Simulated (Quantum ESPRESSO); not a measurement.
# Band gap under strain: honeycomb AlAs monolayer

Runs of a honeycomb AlAs monolayer, by PBE in Quantum ESPRESSO; each point is a run of its own.

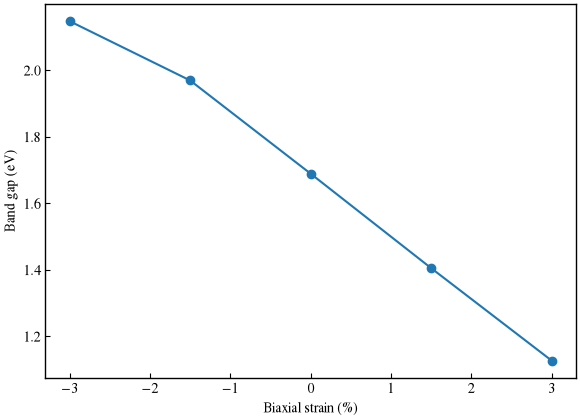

The gap is 1.69 eV in the starting cell, from which the strain counts, 2.15 eV at −3 % and 1.13 eV at +3 %. The gaps are taken between the mesh's k-points, so a finer mesh can make them a little smaller.

Unless a measurement is named, the values are calculated.

Cost of the run (Quantum ESPRESSO, whole script of 5 runs, PBE, AlAs, k-mesh 12×12×1, cutoff 40 Ry): 76 s of wall time on 2 MPI ranks of Arm Neoverse V2, shared host.

[This study's Quantum ESPRESSO runs used version 7.5.]
